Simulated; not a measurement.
# Amorphous C: valence band and core levels, part 3 of 7

Aim: make a small model of amorphous C and see how disorder spreads its core levels and valence spectrum.

DFT, LDA, plane-wave PAW, scalar-relativistic; PAW set soft_1.

So far. Step 3 (Dynamics at 3500 K): Beyond half the shortest lattice vector, 3.4 Å, g(r) counts periodic images.

### Step 4. Dynamics at 1925 K

A short run with the thermostat set to 1925 K, starting from rest and too brief to equilibrate, lets it settle further; the cutoff and mesh are cut down, since only a plausible structure is wanted.

Input file input.yaml:

```yaml
crystal:
  lattice:
    - [6.8554839657, 0.0, 0.0]
    - [0.0, 6.8554839657, 0.0]
    - [0.0, 0.0, 6.8554839657]
  atoms:
    - { symbol: C, position: [-0.1007166563, 0.2683355171, 0.8304900636] }
    - { symbol: C, position: [0.4979170422, 0.3045070763, 0.5817359667] }
    - { symbol: C, position: [0.5327368095, 0.5052989986, 0.5288904413] }
    - { symbol: C, position: [-0.0250366205, 0.4341600886, 0.5210220841] }
    - { symbol: C, position: [0.461664487, 0.8270858185, 0.7150145637] }
    - { symbol: C, position: [0.8413394428, 0.359600234, 0.6661375112] }
    - { symbol: C, position: [0.6836613391, 0.4952481436, 0.0226293663] }
    - { symbol: C, position: [1.0063208567, 0.3184248229, 0.32007336] }
    - { symbol: C, position: [0.9753001284, 0.7881358363, 0.3626408619] }
    - { symbol: C, position: [0.7313919381, 0.0230995412, 0.4974958135] }
    - { symbol: C, position: [0.3097505143, 1.0323600307, 0.525480595] }
    - { symbol: C, position: [0.5813110734, 1.0697398363, 0.2498043525] }
    - { symbol: C, position: [0.9044128898, 1.2272953807, 0.1392751662] }
    - { symbol: C, position: [0.8629041743, 0.5785986956, 0.4143655854] }
    - { symbol: C, position: [0.2761794883, 0.9056879861, 0.1449423522] }
    - { symbol: C, position: [0.4032044165, 0.7772560497, 0.0538505019] }
    - { symbol: C, position: [0.4865172339, 1.2247006702, 0.1358603471] }
    - { symbol: C, position: [0.8348407341, 0.3416128933, 1.0015664751] }
    - { symbol: C, position: [0.4835335099, 0.8571244599, 0.9006403218] }
    - { symbol: C, position: [0.2892362155, 0.1733141381, 0.1027081974] }
    - { symbol: C, position: [0.2570594212, 1.1674384594, -0.1531961311] }
    - { symbol: C, position: [0.3508735591, 0.6344052201, 0.6196585547] }
    - { symbol: C, position: [1.1599242855, 0.7567963782, 0.2343505509] }
    - { symbol: C, position: [0.6729702015, 0.612115865, 0.4589484632] }
    - { symbol: C, position: [0.3859189007, 0.5659001146, 0.085867779] }
    - { symbol: C, position: [0.9826443703, 0.6923738561, 0.7390153244] }
    - { symbol: C, position: [0.979106832, 0.8818191254, 0.8334589658] }
    - { symbol: C, position: [0.5105884896, 0.4294319674, 0.0645406591] }
    - { symbol: C, position: [0.3782671404, 1.1568665554, 0.714962416] }
    - { symbol: C, position: [0.8348462795, 1.0300139722, 1.0988980025] }
    - { symbol: C, position: [0.7921323394, 0.5796894617, 0.7895593195] }
    - { symbol: C, position: [0.4655617877, 0.9544734315, 0.3864614259] }
    - { symbol: C, position: [0.1520070938, 0.5777185966, 0.6243568233] }
    - { symbol: C, position: [1.1556722523, 0.3844491921, 0.2069013571] }
    - { symbol: C, position: [-0.080905294, 0.9351220789, 0.4706805961] }
    - { symbol: C, position: [0.0463252652, 1.0872720862, 0.7665026825] }
    - { symbol: C, position: [0.2459025712, 0.5554704551, 0.2148155137] }
    - { symbol: C, position: [0.7367297883, 0.6688363233, 0.9365282018] }
    - { symbol: C, position: [0.0945195924, 1.0642996537, 0.5651419944] }
    - { symbol: C, position: [0.8251424305, 0.8728702843, 0.9524945801] }
    - { symbol: C, position: [0.5759209533, 0.8613470218, 0.5453795997] }
    - { symbol: C, position: [0.6651727577, 1.2336627924, 0.5766282191] }
kpoints:
  mp_grid: { grid: [1, 1, 1] }
scf:
  occupations: { method: fermi_dirac, width: 0.1 }
  n_extra_bands: 27
hamiltonian:
  xc: lda
  pseudopotentials: { kind: paw, paw: { folder: soft_1 }, xc_functional: pbe }
output:
  forces: true
basis:
  ecutwfc: 320
md:
  timestep: 1.5
  n_steps: 396
  ensemble: nvt_langevin
  temperature: 1925
  seed: 2
```

Started as:

```console
dft run input.yaml --threads 8 --pin off --max-ram 23552MiB --backend cpu --events-out ev --progress --plain --runs-dir out
```

Numbers of over 12 decimals in the logs are rounded to 6 here.

The program printed:

```text
[...]
Crystal: 42 atoms, lattice volume = 322.192 Å³
Basis set: ecut = 320 eV, 4139 PW (Γ)
Bands: 111, of which v1, the nominal top of the filled ones, is band 84 counted from 1 (83 counted from 0)
Symmetry: 1 space group operations
k-points: 1
[...]
SCF iter   1: F=—  HF=-10169.301189 eV  |F-HF|=—  |Δ(HF+E_count)|=         —  Δρ=1.39e-1  dr2=5.83e1  ethr=3.10e-3  ⟨swp⟩=5.0  Hψ=457  notcnv=0  defer=10
[...]
SCF iter   9: F=-10146.836641 eV  HF=-10146.836641 eV  |F-HF|=5.08e-9  |Δ(HF+E_count)|=   2.96e-9  Δρ=2.06e-6  dr2=1.76e-8  ethr=2.50e-11  ⟨swp⟩=4.0  Hψ=347  notcnv=0
SCF 1 converged in 9 iterations: F = -10146.836641 eV  dr2 = 1.76e-8
[...]
md step     0: t =     0.00 fs  T =     0.0 K  F+E_penalty+E_count = -10146.83664091 eV  E_kin = 0.000000 eV  (9 SCF iters)
[...]
SCF iter   6: F=-10148.238737 eV  HF=-10148.238737 eV  |F-HF|=5.13e-9  |Δ(HF+E_count)|=   1.01e-8  Δρ=1.84e-6  dr2=1.76e-8  ethr=2.50e-11  ⟨swp⟩=4.0  Hψ=347  notcnv=0
SCF 2 converged in 6 iterations: F = -10148.238737 eV  dr2 = 1.76e-8
[...]
md step     1: t =     1.50 fs  T =   317.5 K  F+E_penalty+E_count = -10148.23873737 eV  E_kin = 1.723550 eV  (6 SCF iters)
[...]
SCF iter   7: F=-10151.499499 eV  HF=-10151.499499 eV  |F-HF|=4.00e-9  |Δ(HF+E_count)|=   3.18e-9  Δρ=1.52e-6  dr2=9.81e-9  ethr=2.50e-11  ⟨swp⟩=4.0  Hψ=342  notcnv=0
SCF 3 converged in 7 iterations: F = -10151.499499 eV  dr2 = 9.81e-9
[...]
md step     2: t =     3.00 fs  T =   924.9 K  F+E_penalty+E_count = -10151.49949876 eV  E_kin = 5.020998 eV  (7 SCF iters)
[... from here on, the SCF cycles and remarks between the steps are left out ...]
md step     3: t =     4.50 fs  T =  1558.8 K  F+E_penalty+E_count = -10154.88554740 eV  E_kin = 8.462474 eV  (7 SCF iters)
md step     4: t =     6.00 fs  T =  2012.1 K  F+E_penalty+E_count = -10157.30123086 eV  E_kin = 10.923340 eV  (8 SCF iters)
md step     5: t =     7.50 fs  T =  2195.6 K  F+E_penalty+E_count = -10158.45066760 eV  E_kin = 11.919979 eV  (7 SCF iters)
md step     6: t =     9.00 fs  T =  2238.4 K  F+E_penalty+E_count = -10158.53490073 eV  E_kin = 12.151838 eV  (7 SCF iters)
md step     7: t =    10.50 fs  T =  2160.1 K  F+E_penalty+E_count = -10158.05052188 eV  E_kin = 11.726776 eV  (7 SCF iters)
md step     8: t =    12.00 fs  T =  2060.5 K  F+E_penalty+E_count = -10157.51177697 eV  E_kin = 11.186290 eV  (7 SCF iters)
md step     9: t =    13.50 fs  T =  2056.5 K  F+E_penalty+E_count = -10157.26109425 eV  E_kin = 11.164313 eV  (7 SCF iters)
md step    10: t =    15.00 fs  T =  2150.9 K  F+E_penalty+E_count = -10157.57488647 eV  E_kin = 11.677219 eV  (9 SCF iters)
md step    11: t =    16.50 fs  T =  2397.4 K  F+E_penalty+E_count = -10158.52144266 eV  E_kin = 13.015315 eV  (7 SCF iters)
md step    12: t =    18.00 fs  T =  2543.2 K  F+E_penalty+E_count = -10159.62207185 eV  E_kin = 13.806945 eV  (6 SCF iters)
md step    13: t =    19.50 fs  T =  2668.8 K  F+E_penalty+E_count = -10160.11367193 eV  E_kin = 14.488449 eV  (6 SCF iters)
md step    14: t =    21.00 fs  T =  2493.2 K  F+E_penalty+E_count = -10159.48608557 eV  E_kin = 13.535231 eV  (6 SCF iters)
md step    15: t =    22.50 fs  T =  2194.1 K  F+E_penalty+E_count = -10158.05612797 eV  E_kin = 11.911809 eV  (6 SCF iters)
md step    16: t =    24.00 fs  T =  1967.4 K  F+E_penalty+E_count = -10156.65530313 eV  E_kin = 10.680949 eV  (6 SCF iters)
md step    17: t =    25.50 fs  T =  1927.1 K  F+E_penalty+E_count = -10156.19727268 eV  E_kin = 10.461984 eV  (6 SCF iters)
md step    18: t =    27.00 fs  T =  2020.2 K  F+E_penalty+E_count = -10156.99149144 eV  E_kin = 10.967593 eV  (6 SCF iters)
md step    19: t =    28.50 fs  T =  2312.7 K  F+E_penalty+E_count = -10158.40637068 eV  E_kin = 12.555497 eV  (6 SCF iters)
md step    20: t =    30.00 fs  T =  2342.3 K  F+E_penalty+E_count = -10159.37569752 eV  E_kin = 12.716230 eV  (7 SCF iters)
md step    21: t =    31.50 fs  T =  2372.6 K  F+E_penalty+E_count = -10159.41391311 eV  E_kin = 12.880388 eV  (6 SCF iters)
md step    22: t =    33.00 fs  T =  2275.4 K  F+E_penalty+E_count = -10158.62323617 eV  E_kin = 12.353104 eV  (6 SCF iters)
md step    23: t =    34.50 fs  T =  2023.2 K  F+E_penalty+E_count = -10157.56051879 eV  E_kin = 10.983817 eV  (6 SCF iters)
md step    24: t =    36.00 fs  T =  1899.2 K  F+E_penalty+E_count = -10157.00349380 eV  E_kin = 10.310428 eV  (6 SCF iters)
md step    25: t =    37.50 fs  T =  2080.1 K  F+E_penalty+E_count = -10157.25634156 eV  E_kin = 11.292831 eV  (7 SCF iters)
md step    26: t =    39.00 fs  T =  2144.7 K  F+E_penalty+E_count = -10157.88178750 eV  E_kin = 11.643221 eV  (8 SCF iters)
md step    27: t =    40.50 fs  T =  2242.5 K  F+E_penalty+E_count = -10158.35496297 eV  E_kin = 12.174248 eV  (7 SCF iters)
md step    28: t =    42.00 fs  T =  2190.4 K  F+E_penalty+E_count = -10158.43626792 eV  E_kin = 11.891572 eV  (7 SCF iters)
md step    29: t =    43.50 fs  T =  2178.8 K  F+E_penalty+E_count = -10158.22355563 eV  E_kin = 11.828503 eV  (10 SCF iters)
md step    30: t =    45.00 fs  T =  2062.3 K  F+E_penalty+E_count = -10157.82560760 eV  E_kin = 11.196158 eV  (12 SCF iters)
md step    31: t =    46.50 fs  T =  1892.7 K  F+E_penalty+E_count = -10157.47183561 eV  E_kin = 10.275466 eV  (9 SCF iters)
md step    32: t =    48.00 fs  T =  1901.6 K  F+E_penalty+E_count = -10157.21816687 eV  E_kin = 10.323872 eV  (9 SCF iters)
md step    33: t =    49.50 fs  T =  1862.0 K  F+E_penalty+E_count = -10156.98741294 eV  E_kin = 10.108599 eV  (7 SCF iters)
md step    34: t =    51.00 fs  T =  1826.1 K  F+E_penalty+E_count = -10156.82417081 eV  E_kin = 9.913842 eV  (6 SCF iters)
md step    35: t =    52.50 fs  T =  1797.0 K  F+E_penalty+E_count = -10156.80361604 eV  E_kin = 9.755774 eV  (6 SCF iters)
md step    36: t =    54.00 fs  T =  1785.0 K  F+E_penalty+E_count = -10156.96819392 eV  E_kin = 9.690409 eV  (6 SCF iters)
md step    37: t =    55.50 fs  T =  1850.8 K  F+E_penalty+E_count = -10157.28924959 eV  E_kin = 10.047843 eV  (6 SCF iters)
md step    38: t =    57.00 fs  T =  1956.2 K  F+E_penalty+E_count = -10157.52827954 eV  E_kin = 10.620194 eV  (6 SCF iters)
md step    39: t =    58.50 fs  T =  1962.1 K  F+E_penalty+E_count = -10157.58970206 eV  E_kin = 10.652204 eV  (6 SCF iters)
[...]
md step    62: t =    93.00 fs  T =  2242.9 K  F+E_penalty+E_count = -10160.03243459 eV  E_kin = 12.176557 eV  (6 SCF iters)
md step    63: t =    94.50 fs  T =  2181.3 K  F+E_penalty+E_count = -10159.52889249 eV  E_kin = 11.842011 eV  (6 SCF iters)
md step    64: t =    96.00 fs  T =  2128.1 K  F+E_penalty+E_count = -10158.73669050 eV  E_kin = 11.553274 eV  (6 SCF iters)
md step    65: t =    97.50 fs  T =  1936.7 K  F+E_penalty+E_count = -10157.83978232 eV  E_kin = 10.514438 eV  (6 SCF iters)
md step    66: t =    99.00 fs  T =  1799.9 K  F+E_penalty+E_count = -10156.96238927 eV  E_kin = 9.771772 eV  (6 SCF iters)
md step    67: t =   100.50 fs  T =  1728.4 K  F+E_penalty+E_count = -10156.41488862 eV  E_kin = 9.383502 eV  (6 SCF iters)
md step    68: t =   102.00 fs  T =  1738.3 K  F+E_penalty+E_count = -10156.54458855 eV  E_kin = 9.437255 eV  (6 SCF iters)
md step    69: t =   103.50 fs  T =  1930.7 K  F+E_penalty+E_count = -10157.41952763 eV  E_kin = 10.481774 eV  (6 SCF iters)
md step    70: t =   105.00 fs  T =  2182.8 K  F+E_penalty+E_count = -10158.63815350 eV  E_kin = 11.850434 eV  (8 SCF iters)
md step    71: t =   106.50 fs  T =  2268.7 K  F+E_penalty+E_count = -10159.57357374 eV  E_kin = 12.316685 eV  (7 SCF iters)
md step    72: t =   108.00 fs  T =  2387.9 K  F+E_penalty+E_count = -10159.90183161 eV  E_kin = 12.963605 eV  (6 SCF iters)
SCF iter   1: F=—  HF=-10159.523562 eV  |F-HF|=—  |Δ(HF+E_count)|=         —  Δρ=1.85e-3  dr2=9.27e-3  ethr=6.58e-5  ⟨swp⟩=4.0  Hψ=324  notcnv=0  defer=9
[...]
SCF iter   6: F=-10159.520461 eV  HF=-10159.520461 eV  |F-HF|=4.65e-9  |Δ(HF+E_count)|=   2.79e-8  Δρ=1.70e-6  dr2=1.10e-8  ethr=2.50e-11  ⟨swp⟩=4.0  Hψ=350  notcnv=0
SCF 74 converged in 6 iterations: F = -10159.520461 eV  dr2 = 1.10e-8
md step    73: t =   109.50 fs  T =  2285.6 K  F+E_penalty+E_count = -10159.52046068 eV  E_kin = 12.408115 eV  (6 SCF iters)
SCF iter   1: F=—  HF=-10158.681642 eV  |F-HF|=—  |Δ(HF+E_count)|=         —  Δρ=2.30e-3  dr2=1.44e-2  ethr=5.52e-5  ⟨swp⟩=5.0  Hψ=334  notcnv=0  defer=9
[...]
SCF iter   2: F=—  HF=-10158.677801 eV  |F-HF|=—  |Δ(HF+E_count)|=   3.84e-3  Δρ=9.85e-4  dr2=2.53e-3  ethr=8.56e-6  ⟨swp⟩=2.0  Hψ=2
```

The job ended after 2.5 min (8 threads of Arm Neoverse V1, shared host; peak memory 0.39 GiB; 15 min of CPU time).

Rows from the run:

```tsv
time (fs)	T (K)	potential (meV/atom)
0.0	0	0.0
39.0	2145	-263.0
79.5	1943	-309.6
118.5	2582	-314.5
159.0	2156	-305.5
198.0	2032	-274.7
237.0	1724	-264.0
277.5	1983	-320.8
316.5	1703	-352.4
357.0	1938	-362.3
396.0	1553	-307.1
435.0	2295	-309.7
475.5	1881	-338.8
514.5	2147	-304.2
555.0	2005	-236.1
594.0	2279	-291.6
```

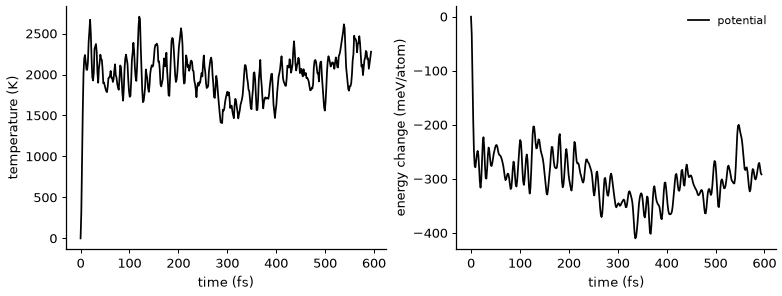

Temperature and energies against time.

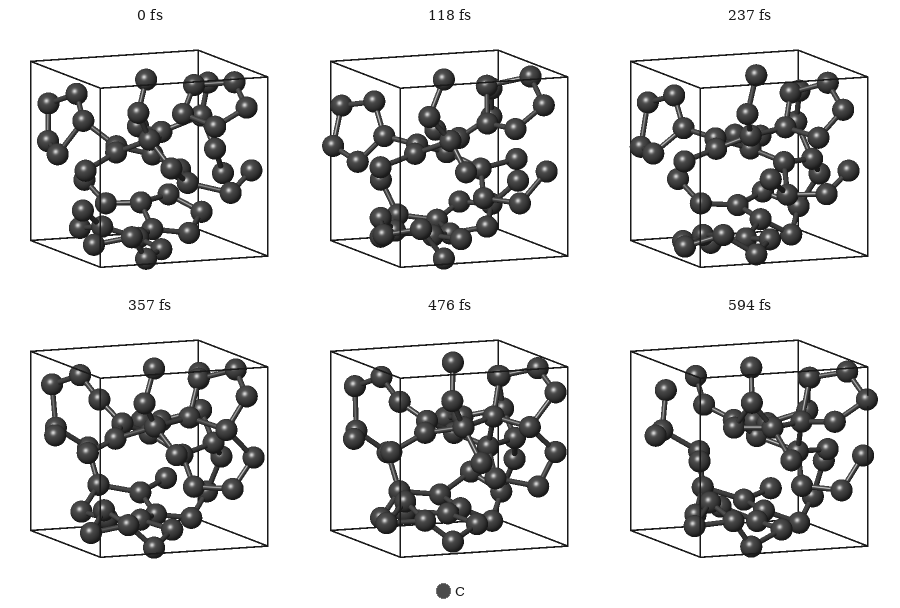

6 frames of the run. Bonds to atoms that aren't drawn are left out.

Mean square displacement at the end: C 0.25 Å².

The pair distribution g(r), C–C has structure finer than the step of the table below, so its rows give means over 0.25 Å, whole bins alone (the curve runs from 0.0300 to 4.77 Å). Peaks (Å: height): 1.530: 2.33, 2.669: 1.88, 3.029: 1.17, 3.569: 1.29, 3.989: 1.20.

From the last frames. The pair distribution g(r), C–C by r; means over each step:

```tsv
r (Å)	pair distribution g(r), C–C
1.00	0
1.25	0.667
1.50	2.08
1.75	0.764
2.00	0.0939
2.25	0.569
2.50	1.48
2.75	1.22
3.00	1.00
3.25	0.841
3.50	1.05
3.75	1.04
4.00	1.07
4.25	1.01
4.50	1.04
```

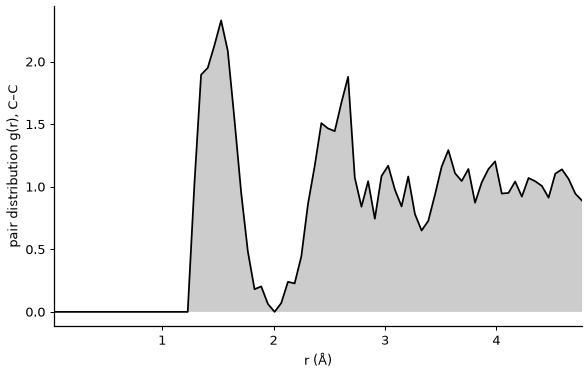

Pair distribution g(r), C–C, plotted against r.

Beyond half the shortest lattice vector, 3.4 Å, g(r) counts periodic images.

Numbers from this step:

| Property | Result |
| --- | --- |
| free energy | -10159.0853 eV |
| energy at zero smearing | -10158.9979 eV |
| smearing term TS | 0.1749 eV |
| Fermi energy | 8.834 eV |
| gap by band count | 0.3428 eV |

(Continued in part 4 of 7.)

[Logs are printed without paths, hosts, clocks, repeated set-up lines and the standing remarks that a program may print on its own settings, such as how far it seeks lower states.]

[Hosts, paths, dates, database ids (printed as entryN), source tags and the programs' standing remarks are cut or masked in the printed files.]

[Maps of the electrostatic potential energy from the program leave out the sawtooth potential of an applied field or a dipole correction, so their vacuum need not be flat; work functions include it.]
